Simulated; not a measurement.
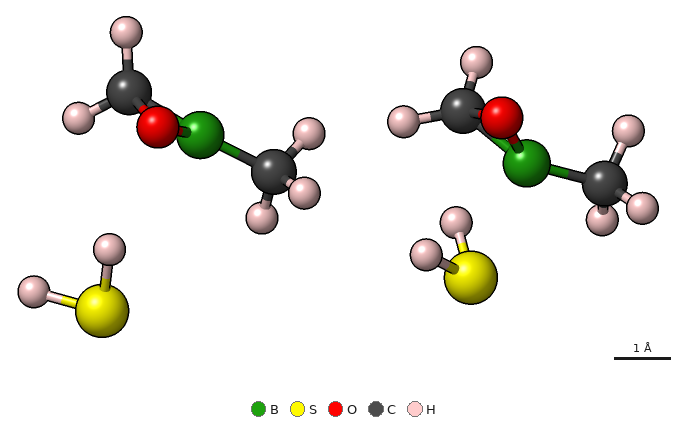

Two geometries of C₂H₇BOS (started from a transition state, displaced along its imaginary mode), drawn at one scale. One is the start of a relaxation, the other its converged end. The picture is a ball-and-stick view, seen at a tilt.

All numbers below come from RKS PBE0-D4/def2-TZVP. Set-up: force threshold 0.005 eV/Å; at most 200 steps.

Question: Which geometry has the lower energy?

Answer: The left one is the relaxed one. After 28 accepted moves (30 points after the start) the energy has fallen by 18.5 kcal/mol. Largest force component: 3.7 eV/Å at the start, 0.0021 eV/Å at the end. The line search rejected the trial steps at points 8, 21 of the run, counted from 0. The forces were under the threshold at step 22 (counted from 0), but the run went on from there. An H atom moves most after the best rigid fit: 1.94 Å. Largest moves by element: H 1.94 Å, S 0.76 Å, B 0.62 Å, C 0.38 Å, O 0.20 Å. Among the contacts that change: B–H 1.743 → 4.138 Å, B–S 2.310 → 3.672 Å, H–S 1.244 → 1.341 Å, C–O 1.463 → 1.499 Å. Among the angles between lasting bonds that change: C–B–C 139.6° → 158.1°, B–C–H 115.8° → 122.8°, B–C–H 104.9° → 111.2°.

The PBE0-D4/def2-TZVP run behind this (12 atoms in its input) needed 53 s of wall time on 8 threads of Arm Neoverse V1. Command: `dft run in.yaml --threads 8 --pin off --events-out ev --progress --plain --max-ram 19148MiB`. The host was shared, so the time is rough. The program was a development build.
